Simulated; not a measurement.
# Re-W stack of (100) layers: phonons along a line and the smearing

Aim: see how the phonons of Re-W stack of (100) layers along the first symmetry line respond to the electronic smearing. The first relaxation steps of the session are not shown, so no cell shown is the starting entry, unless a step says so.

Main program and level: unnamed code; DFT LDA, scalar-relativistic, plane waves, PAW; PAW set soft_1.

## Step 1: The cell after earlier relaxation steps

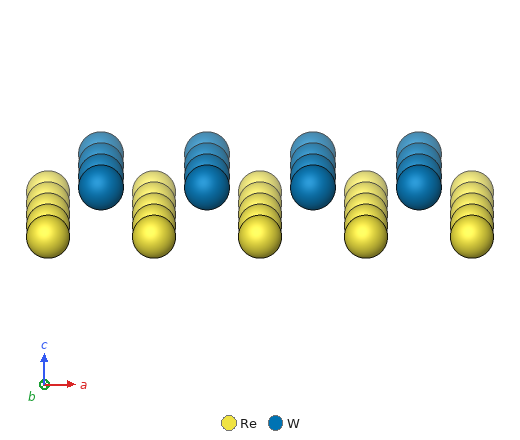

Start, viewed nearly edge on; rhenium yellow, tungsten blue. 4×4×1 cells are drawn. Some periodic images of atoms are drawn too.

The cell holds 2 atoms: 1 Re and 1 W. Its edges and angles: a = 3.011 Å, b = 3.011 Å, c = 27.781 Å, α = 90.0°, β = 90.0°, γ = 90.0°. Vacuum lies along c.

As a file:

```cif
data_structure
_symmetry_space_group_name_H-M 'P 1'
_symmetry_Int_Tables_number 1
_cell_length_a 3.0109
_cell_length_b 3.0109
_cell_length_c 27.7814
_cell_angle_alpha 90.000
_cell_angle_beta 90.000
_cell_angle_gamma 90.000
_cell_volume 251.86
loop_
_atom_site_label
_atom_site_type_symbol
_atom_site_fract_x
_atom_site_fract_y
_atom_site_fract_z
_atom_site_occupancy
Re1 Re 0.00000 0.00000 0.21134 1
W2 W 0.50000 0.50000 0.25627 1
```

## Step 2: Tight relaxation

Residual forces and stress shift phonon frequencies, so the cell is relaxed again, with tight thresholds and the mesh and smearing of this input. Earlier relaxation steps are not shown.

Contents of input.yaml:

```yaml
crystal:
  lattice:
    - [3.0109172034, 0.0, 0.0]
    - [0.0, 3.0109172034, 0.0]
    - [0.0, 0.0, 27.7813519091]
  atoms:
    - { symbol: Re, position: [0.0, 0.0, 0.2113379638] }
    - { symbol: W, position: [0.5, 0.5, 0.2562663502] }
  periodic: [true, true, false]
kpoints:
  mp_grid: { grid: [10, 10, 1] }
hamiltonian:
  xc: lda
  pseudopotentials: { kind: paw, paw: { folder: soft_1 }, xc_functional: pbe }
scf:
  occupations: { method: methfessel_paxton, width: 0.2 }
output:
  forces: true
  stress: true
  eigenvalues: true
  write_density: true
  write_potential: true
  elf: true
  volumetric_format: npy
relax:
  adjacent_minimum: "off"
  f_tol: 0.001
  max_steps: 60
  cell: { stress_2d_tol: 0.002 }
```

Launch:

```bash
> dft run input.yaml --threads 4 --pin off --max-ram 12288MiB --backend cpu --events-out ev --progress --plain --runs-dir out
```

Numbers of over 12 decimals in the logs are rounded to 6 here.

Log:

```text
[the first part of the log is left out]
  E_xc         = -616.999828
  E_vxc        = -518.113102  (∫ρ·V_xc dr)
  E_paw        = -16772.746602  (= ΣΔE_a)
  E_vpaw       = -326.689919  (= ΣTr[D̂ρ^β])
  E_aug_tail   = 0.000198  (compensation charges beyond the density's cutoff)
  E_ewald      = 22390.808305
  E_core_change = 0.602419  (= ΣΔE_core)
  E_smearing   = 0.003534  (= −TS)
  E_closure    = 0.000000  (closes the sum)
  Σ components = -20735.210857   (vs F -20735.210857, Δ=0.00e0)
--- Forces (eV/Å), atoms counted from 1 ---
  atom   1  Re    -0.00000000     0.00000000    -0.00006504
  atom   2  W      0.00000000    -0.00000000     0.00013486
  max |Σ_I F_I| component: 6.98e-5 eV/Å
--- 2D stress c σ (N/m, compression-positive) ---
        0.001564       0.000000      -0.000000
        0.000000       0.001564      -0.000000
       -0.000000      -0.000000       0.000000
  P = ½ c Tr σ = 0.0016 N/m
--- Band table (eV; the first three rows and the last of 21) ---
  k-point 0: bands = ["-84.1911", "-78.2271", "-46.0822", "-46.0542", "-46.0542", "-42.4824", "-42.2578", "-42.2578", "-11.9555", "-10.4178", "-8.9561", "-5.6223", "-5.3693", "-5.0719", "-5.0719", "-4.5849", "-4.0479", "-2.4386", "-2.4386"]
  k-point 1: bands = ["-84.1895", "-78.2260", "-46.0964", "-46.0744", "-46.0451", "-42.4698", "-42.2904", "-42.2642", "-11.7058", "-10.2471", "-8.8912", "-5.9450", "-5.6120", "-5.2077", "-5.0110", "-4.5066", "-4.0621", "-2.0308", "-2.0217"]
  k-point 2: bands = ["-84.1855", "-78.2230", "-46.1634", "-46.0965", "-46.0209", "-42.4424", "-42.3694", "-42.2811", "-11.0333", "-9.9939", "-8.4548", "-6.5270", "-6.0277", "-5.6106", "-5.4827", "-3.6931", "-3.5800", "-1.5812", "-1.1810"]
  k-point 20: bands = ["-84.1622", "-78.1958", "-46.3811", "-46.3811", "-46.0140", "-42.5112", "-42.5112", "-42.4501", "-8.7018", "-8.6863", "-7.2784", "-7.2784", "-4.6941", "-4.6941", "-3.0065", "-2.3149", "-1.7329", "-0.6621", "-0.6621"]
--- Relaxed structure (3 steps of the walk, 3 accepted, 1 SCFs on fresh bases) ---
  F+E_penalty+E_count = -20735.21085729 eV   max|allowed force component| = 9.995e-5 eV/Å   (the final SCF, on the basis selected at the relaxed cell)
  cell:  # Å, volume = 251.7263 Å³
    - [3.010146, 0.0, 0]
    - [0.0, 3.010146, 0.0]
    - [0, 0.0, 27.7813519091]
  atoms:
    - { symbol: Re, position: [0, 0.0, 0.211316] }
    - { symbol: W, position: [0.5, 0.5, 0.256288] }
```

Elapsed: 12 s, on 4 threads of Arm Neoverse V2, shared host; peak memory 0.53 GiB; 45 s of CPU time.

Little changed from the start: no atom moved by 0.005 Å and no cell edge by 0.1 %.

This step gave:

```yaml
metallic_on_mesh: yes
gap_on_the_k_mesh: 0 eV
```

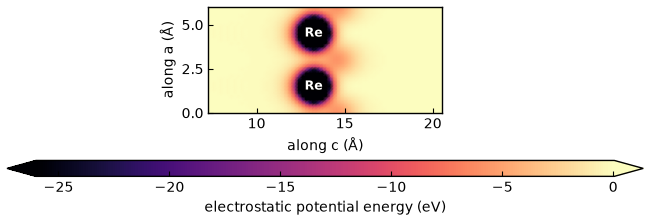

Electrostatic potential energy in the ca plane at fractional y = 0.000, with atoms of Re within 0.2 Å of it. With pseudopotentials it is smooth inside the atoms' cores, unlike the true potential. The map starts off the cell's origin, so that atoms lie inside it. The far vacuum is left out of the map.

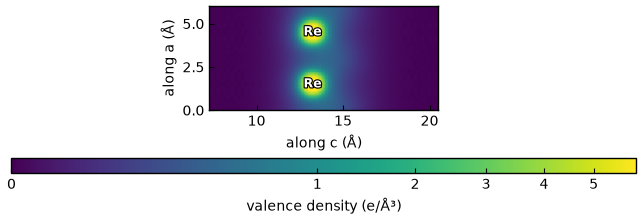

Valence density in the ca plane at fractional y = 0.000, with atoms of Re within 0.2 Å of it. It is the smooth field of the valence electrons, not physical close to the nuclei. The map starts off the cell's origin, so that atoms lie inside it. The colour scale is stretched toward low values. The far vacuum is left out of the map.

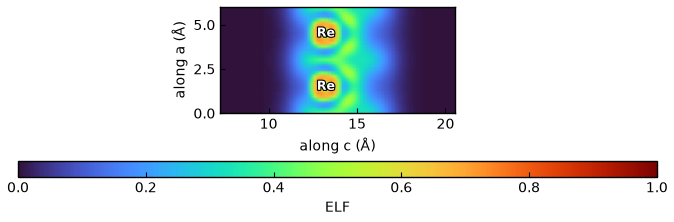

ELF in the ca plane at fractional y = 0.000, with atoms of Re within 0.2 Å of it. It is the smooth field of the valence electrons, not physical close to the nuclei. The map starts off the cell's origin, so that atoms lie inside it. The far vacuum is left out of the map.

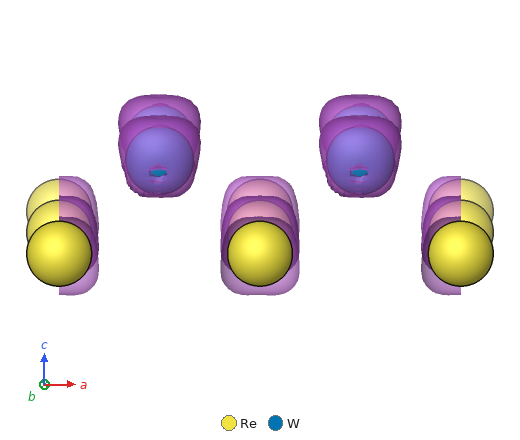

Surface of ELF = 0.66. 2×2×1 cells are drawn.

## Step 3: Wavevectors along a line: Fermi–Dirac smearing of 0.1 eV

Each wavevector is solved by itself, so no interpolation smooths a dip of the branch.

Contents of input.yaml:

```yaml
crystal:
  lattice:
    - [3.0101462407, 0.0, 0.0]
    - [0.0, 3.0101462407, 0.0]
    - [0.0, 0.0, 27.7813519091]
  atoms:
    - { symbol: Re, position: [0.0, 0.0, 0.2113159232] }
    - { symbol: W, position: [0.5, 0.5, 0.2562883908] }
  periodic: [true, true, false]
kpoints:
  mp_grid: { grid: [16, 16, 1] }
hamiltonian:
  xc: lda
  pseudopotentials: { kind: paw, paw: { folder: soft_1 }, xc_functional: pbe }
scf:
  occupations: { method: fermi_dirac, width: 0.1 }
output:
  eigenvalues: true
phonons:
  method: dfpt
  qpoints:
    - [0, 0, 0]
    - [0.0, 0.0625, 0.0]
    - [0.0, 0.1875, 0.0]
    - [0.0, 0.3125, 0.0]
    - [0.0, 0.4375, 0.0]
```

Log:

```text
[...]
Crystal: 2 atoms, lattice volume = 251.726 Å³
Basis set: ecut = 420 eV, 4853 PW (Γ), exchange–correlation on 48×48×384 points (8 copies of the dense FFT grid, shifted against one another)
Bands: 19, of which v1, the nominal top of the filled ones, is band 15 counted from 1 (14 counted from 0)
Symmetry: 8 space group operations
k-points: 45 of 256
[...]
SCF iter   1: F=—  HF=-20737.560368 eV  |F-HF|=—  |Δ(HF+E_count)|=         —  Δρ=3.16e-2  dr2=8.08e0  ethr=3.10e-3  ⟨swp⟩=13.8  Hψ=7748  notcnv=0
[...]
SCF iter   2: F=—  HF=-20739.049364 eV  |F-HF|=—  |Δ(HF+E_count)|=    1.49e0  Δρ=3.91e-2  dr2=2.94e1  ethr=3.10e-3  ⟨swp⟩=11.1  Hψ=10782  notcnv=0  recentre
automatic band count: the SCF goes on with 23 bands, as 19 were too few: they end inside the smearing window of the response
SCF iter   3: F=—  HF=-20735.408377 eV  |F-HF|=—  |Δ(HF+E_count)|=    3.64e0  Δρ=9.08e-3  dr2=7.64e-1  ethr=3.10e-3  ⟨swp⟩=6.4  Hψ=4011  notcnv=0  defer=28
[...]
SCF iter  13: F=-20735.240297 eV  HF=-20735.240297 eV  |F-HF|=4.00e-11  |Δ(HF+E_count)|=   1.44e-9  Δρ=4.33e-8  dr2=9.39e-12  ethr=1.00e-12  ⟨swp⟩=27.7  Hψ=10362  notcnv=0
SCF 1 converged in 13 iterations: F = -20735.240297 eV  dr2 = 9.39e-12
[...]
NSCF: frozen V_eff on 45 k-points
[...]
DFPT response loops at q = (0, 0, 0) (fractional): preconditioner auto → none (partly filled bands, converged f_vac=0.784); β = 0.50; Broyden in place of MSR1
[...]
SCF converged after 13 iterations
Free energy (F): -20735.240297 eV
[...]
Internal energy: -20735.181354 eV  (E = F + TS)
E sigma→0 (E₀):  -20735.210825 eV
Entropy (-TS):   -0.058944 eV (-29.472 meV/atom)
Fermi energy:    -4.649692 eV
[...]
--- Band table (eV; the first three rows and the last of 45) ---
  k-point 0: bands = [... 11 lower, -5.6256, -5.3699, -5.0708, -5.0708, -4.5883, -4.0531, -2.4442, -2.4442, ... 4 higher]
  k-point 1: bands = [... 11 lower, -5.7651, -5.5161, -5.1232, -4.8823, -4.6552, -4.1098, -2.2680, -2.2501, ... 4 higher]
  k-point 2: bands = [... 11 lower, -6.0904, -5.6576, -5.2854, -5.2091, -4.3224, -3.9908, -1.8923, -1.8319, ... 4 higher]
  k-point 44: bands = [... 11 lower, -7.2790, -4.6993, -4.6993, -2.9996, -2.3245, -1.7283, -0.6686, -0.6686, ... 4 higher]
  ° read free of the cell's end (the report's vacuum.weakly_bound_levels)
--- Phonons (Γ-DFPT): 4 representative perturbations + reference (Σ response iterations 21) ---
  ASR residual: 6.112e-4 → 0.000e0 eV/Å²; symmetrization residual: 1.074e-5 eV/Å²
  ASR residual per site (eV/Å²): 6.11e-4 3.82e-4
  Γ frequencies (cm⁻¹): 0.00 0.00 0.00 103.33 103.33 237.58
  non-analytic LO–TO correction: not included (Born effective charges unavailable; polar crystals: no LO–TO splitting at Γ)
--- Phonons (arbitrary-q DFPT): 5 explicit q-points ---
  q = [0, 0, 0] (of the zone-centre solve; hermiticity 1.12e-6, symmetrization 1.01e-12): -0.00 0.00 0.00 103.33 103.33 237.58
  q = [0, 0.0625, 0] (6 solved perturbations on 144 of 256 k-point pairs; hermiticity 9.50e-7, symmetrization 8.42e-10): -0.46 18.59 29.33 104.55 114.10 241.15
[...]
sum rule: each row above includes the acoustic sum rule's correction from the zone centre's row sums; it moved no ω² by more than (0.94 cm⁻¹)²
```

The job ended after 7 min (4 threads; peak memory 1.8 GiB; 28 min of CPU time).

Each wavevector solved by linear response. Frequency against |q| along the line:

```
|q| along the line (Å⁻¹)  mode 1 (cm⁻¹)  mode 2 (cm⁻¹)  mode 3 (cm⁻¹)  mode 4 (cm⁻¹)  mode 5 (cm⁻¹)  mode 6 (cm⁻¹)
                   0.000              0              0              0            103            103            238
                   0.131          -0.46           18.6           29.3            105            114            241
                   0.391           14.2           53.4           79.7            119            137            242
                   0.652           38.9           79.6            103            134            165            234
                   0.913           71.7           97.4            101            127            206            224
```

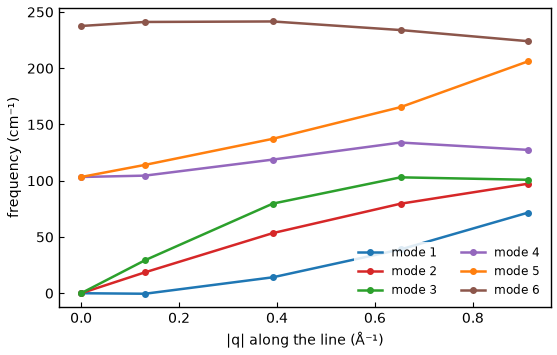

Frequency against |q| along the line.

## Step 4: Phonons along a line: Fermi–Dirac smearing of 0.25 eV

Each wavevector is solved by itself, so no interpolation smooths a dip of the branch.

input.yaml, as its differences from that of step 3:

```diff
@@ -15,3 +15,3 @@
 scf:
-  occupations: { method: fermi_dirac, width: 0.1 }
+  occupations: { method: fermi_dirac, width: 0.25 }
 output:
```

Wider smearing eases the sum over k-points of a metal but moves the result away from its zero-temperature value.

Log:

```text
band count auto-derived: 22 (N_el = 29.0; filled up to band 15; 19 by the electrons, moments and atoms)
[...]
Crystal: 2 atoms, lattice volume = 251.726 Å³
Basis set: ecut = 420 eV, 4853 PW (Γ), exchange–correlation on 48×48×384 points (8 copies of the dense FFT grid, shifted against one another)
Bands: 22, of which v1, the nominal top of the filled ones, is band 15 counted from 1 (14 counted from 0)
Symmetry: 8 space group operations
k-points: 45 of 256
[...]
SCF iter   1: F=—  HF=-20737.676715 eV  |F-HF|=—  |Δ(HF+E_count)|=         —  Δρ=3.13e-2  dr2=8.03e0  ethr=3.10e-3  ⟨swp⟩=12.8  Hψ=8698  notcnv=0
[...]
SCF iter  12: F=-20735.403456 eV  HF=-20735.403456 eV  |F-HF|=2.18e-11  |Δ(HF+E_count)|=  1.35e-10  Δρ=3.48e-8  dr2=4.54e-12  ethr=1.00e-12  ⟨swp⟩=18.0  Hψ=8869  notcnv=0
SCF 1 converged in 12 iterations: F = -20735.403456 eV  dr2 = 4.54e-12
[...]
WARN: eigensolver did not converge (k=4): 1 band(s) unlocked after 2 eigensolves, warm-restarted (20 sweeps on the last) at ethr=1.57e-12 eV (storage-precision floor; scheduled 1.00e-12 eV) (lowest unlocked band 21, counted from 0; max residual 1.89e-5 eV among the unlocked bands, 1.89e-5 eV over every band; other slots of this pass that fall short are told together in one closing line; warning suppressed until the next SCF loop or pass starts)
WARN: eigensolver did not converge in 18 slots of this pass, the one above among them; of largest residual over every band (k=5): 1 band(s) unlocked (lowest unlocked band 21, counted from 0; max residual 1.34e-3 eV among the unlocked bands, 1.34e-3 eV over every band); of lowest unlocked band (k=4): band 21
[...]
SCF converged after 12 iterations
Free energy (F): -20735.403456 eV
[...]
Internal energy: -20734.999468 eV  (E = F + TS)
E sigma→0 (E₀):  -20735.201462 eV
Entropy (-TS):   -0.403988 eV (-201.994 meV/atom)
Fermi energy:    -4.656509 eV
[...]
--- Band table (eV; the first three rows and the last of 45) ---
  k-point 0: bands = [... 11 lower, -5.7099, -5.4290, -5.1565, -5.1565, -4.6540, -4.1270, -2.5281, -2.5281, ... 3 higher]
  k-point 1: bands = [... 11 lower, -5.8494, -5.5838, -5.2090, -4.9591, -4.7236, -4.1834, -2.3517, -2.3317, ... 3 higher]
  k-point 2: bands = [... 11 lower, -6.1748, -5.7288, -5.3713, -5.2833, -4.3940, -4.0627, -1.9708, -1.9150, ... 3 higher]
  k-point 44: bands = [... 11 lower, -7.3635, -4.7794, -4.7794, -3.0785, -2.4064, -1.8121, -0.7420, -0.7420, ... 3 higher]
  ° read free of the cell's end (the report's vacuum.weakly_bound_levels)
[...]
ASR residual: 1.743e-3 → 0.000e0 eV/Å²; symmetrization residual: 1.009e-5 eV/Å²
  ASR residual per site (eV/Å²): 1.56e-3 1.74e-3
  Γ frequencies (cm⁻¹): 0.00 0.00 0.00 106.59 106.59 236.05
[...]
--- Phonons (arbitrary-q DFPT): 5 explicit q-points ---
[...]
```

The job ended after 7.6 min (4 threads; peak memory 1.8 GiB; 30 min of CPU time).

Each wavevector solved by linear response. Table of frequency by |q| along the line:

```
|q| along the line (Å⁻¹)  mode 1 (cm⁻¹)  mode 2 (cm⁻¹)  mode 3 (cm⁻¹)  mode 4 (cm⁻¹)  mode 5 (cm⁻¹)  mode 6 (cm⁻¹)
                   0.000              0              0              0            107            107            236
                   0.131          -2.68           18.1           27.8            109            111            236
                   0.391           11.0           52.2           74.1            123            132            234
                   0.652           35.5           80.3           96.0            134            163            229
                   0.913           65.9           91.9            102            127            200            220
```

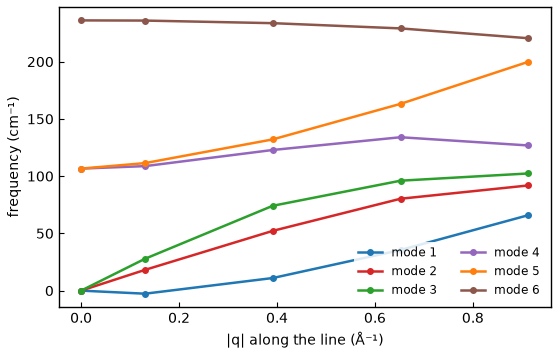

Frequency against |q| along the line.

Against step 3 (now smearing width 0.25 eV), the free energy moves by -81.6 meV an atom.

## Step 5: Wavevectors along a line: Fermi–Dirac smearing of 0.04 eV

The smearing blurs the Fermi surface that screens the phonons; a Fermi–Dirac width is an electronic temperature.

input.yaml, as its differences from that of step 4:

```diff
@@ -15,3 +15,3 @@
 scf:
-  occupations: { method: fermi_dirac, width: 0.25 }
+  occupations: { method: fermi_dirac, width: 0.04 }
 output:
```

Narrower smearing comes nearer the zero-temperature value but asks more of the mesh.

Log:

```text
[...]
Crystal: 2 atoms, lattice volume = 251.726 Å³
Basis set: ecut = 420 eV, 4853 PW (Γ), exchange–correlation on 48×48×384 points (8 copies of the dense FFT grid, shifted against one another)
Bands: 19, of which v1, the nominal top of the filled ones, is band 15 counted from 1 (14 counted from 0)
Symmetry: 8 space group operations
k-points: 45 of 256
[...]
SCF iter   1: F=—  HF=-20737.542217 eV  |F-HF|=—  |Δ(HF+E_count)|=         —  Δρ=3.16e-2  dr2=8.07e0  ethr=3.10e-3  ⟨swp⟩=15.0  Hψ=8069  notcnv=0
[...]
SCF iter  14: F=-20735.214981 eV  HF=-20735.214981 eV  |F-HF|=1.46e-11  |Δ(HF+E_count)|=  2.80e-10  Δρ=3.72e-8  dr2=9.19e-12  ethr=1.00e-12  ⟨swp⟩=13.9  Hψ=6763  notcnv=0
SCF 1 converged in 14 iterations: F = -20735.214981 eV  dr2 = 9.19e-12
[...]
SCF converged after 14 iterations
Free energy (F): -20735.214981 eV
[...]
Internal energy: -20735.204327 eV  (E = F + TS)
E sigma→0 (E₀):  -20735.209654 eV
Entropy (-TS):   -0.010653 eV (-5.327 meV/atom)
Fermi energy:    -4.642887 eV
[...]
--- Band table (eV; the first three rows and the last of 45) ---
  k-point 0: bands = [... 11 lower, -5.6091, -5.3568, -5.0546, -5.0546, -4.5743, -4.0372, -2.4270, -2.4270]
  k-point 1: bands = [... 11 lower, -5.7486, -5.5025, -5.1070, -4.8654, -4.6420, -4.0939, -2.2509, -2.2333]
  k-point 2: bands = [... 11 lower, -6.0739, -5.6443, -5.2690, -5.1917, -4.3088, -3.9751, -1.8760, -1.8149]
  k-point 44: bands = [... 11 lower, -7.2629, -4.6823, -4.6823, -2.9855, -2.3074, -1.7127, -0.6523, -0.6523]
[...]
ASR residual: 1.738e-4 → 0.000e0 eV/Å²; symmetrization residual: 1.991e-5 eV/Å²
  ASR residual per site (eV/Å²): 3.88e-5 1.74e-4
  Γ frequencies (cm⁻¹): 0.00 0.00 0.00 104.40 104.40 229.77
[...]
--- Phonons (arbitrary-q DFPT): 5 explicit q-points ---
[...]
```

Run time: 6.8 min. Hardware: 4 threads; peak memory 1.6 GiB.

Each wavevector solved by linear response. Frequency against |q| along the line:

```
|q| along the line (Å⁻¹)  mode 1 (cm⁻¹)  mode 2 (cm⁻¹)  mode 3 (cm⁻¹)  mode 4 (cm⁻¹)  mode 5 (cm⁻¹)  mode 6 (cm⁻¹)
                   0.000              0              0              0            104            104            230
                   0.131           1.23           20.1           29.3            108            117            243
                   0.391           15.9           55.8           77.4            121            140            245
                   0.652           40.4           80.0            102            134            167            235
                   0.913           73.8            101            102            128            209            224
```

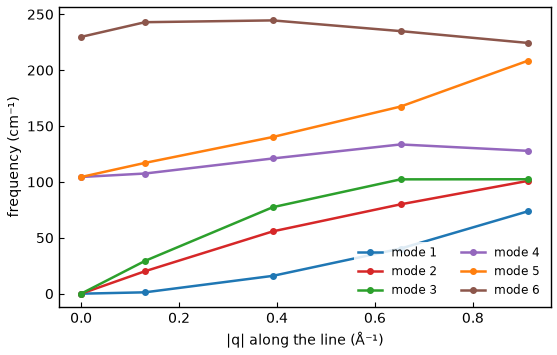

Frequency against |q| along the line.

Against step 3 (now smearing width 0.04 eV), the free energy moves by +12.7 meV an atom.

(Part 1 of 2 ends here.)

[Logs are printed without paths, hosts, clocks, repeated set-up lines and the standing remarks that a program may print on its own settings, such as how far it seeks lower states.]

[Hosts, paths, dates, database ids (printed as entryN), source tags and the programs' standing remarks are cut or masked in the printed files.]
